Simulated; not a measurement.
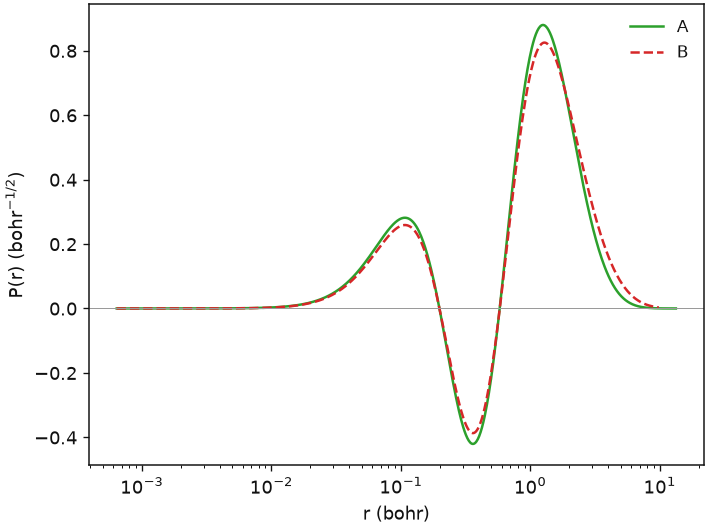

A free Pt atom was computed in two configurations: [Xe] 4f14 5d7 6s1 6p2 (open shells shared over both j by 2j + 1); [Xe] 4f14 5d9 6s1 (open shells shared over both j by 2j + 1). Level of theory: Dirac Kohn-Sham, PBE, spin-unpolarised, spherical densities, point nucleus. Computed with the in-house radial solver.

The plot shows P(r) = r R(r) of the 5d5/2 orbital in both runs (large components where relativistic).

Question: Which curve belongs to which run?

Answer: A is [Xe] 4f14 5d7 6s1 6p2 (open shells shared over both j by 2j + 1) (⟨r⟩ = 1.58 bohr, eigenvalue −12.9 eV); B is [Xe] 4f14 5d9 6s1 (open shells shared over both j by 2j + 1) (⟨r⟩ = 1.74 bohr, eigenvalue −5.65 eV). The orbital is smaller where the other electrons screen the nucleus less.

Timing: of two timed runs behind this, the shorter took 0.2 s of wall time and the longer 0.22 s, on one thread (processor not recorded).
